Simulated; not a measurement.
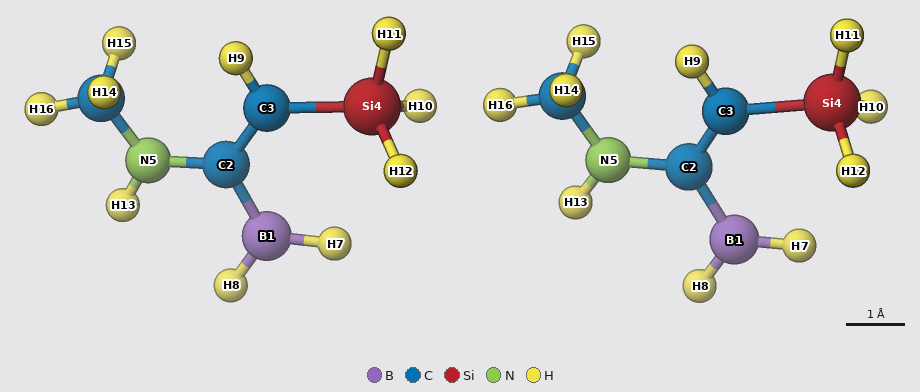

Two geometries of C$_{3}$H$_{10}$BNSi, drawn at one scale. One is the start of a relaxation, the other its converged end. A ball-and-stick model, seen at a tilt.

Method: RKS PBE/6-31G* in the program. Set-up: no spin polarisation; force threshold 0.015 eV/Å; at most 40 steps.

Question: Which one is relaxed?

Answer: The left one is the relaxed one. The run was meant to prepare an end point of a later path (torsion) calculation, from a guessed geometry; whether the relaxed structure still is that end point isn't judged here. The energy falls by 65.8 kJ/mol in 7 geometry steps. Largest force component: 4.8 eV/Å at the start, 0.0051 eV/Å at the end. The atom that moves furthest after the best rigid fit is an H atom (0.16 Å). By element the largest moves are H 0.16 Å, B 0.15 Å, C 0.08 Å, Si 0.07 Å, N 0.02 Å. Some distances before and after: H–Si 1.391 → 1.504 Å, C–C 1.321 → 1.388 Å, B–H 1.146 → 1.204 Å, C–Si 1.918 → 1.869 Å. Among the angles between lasting bonds that change: C–Si–H 105.3° → 114.3°, C–Si–H 106.7° → 114.4°, H–Si–H 113.4° → 107.0°. The run took 27 s on 2 threads of Arm Neoverse V2 (shared host), peak memory 0.16 GiB.
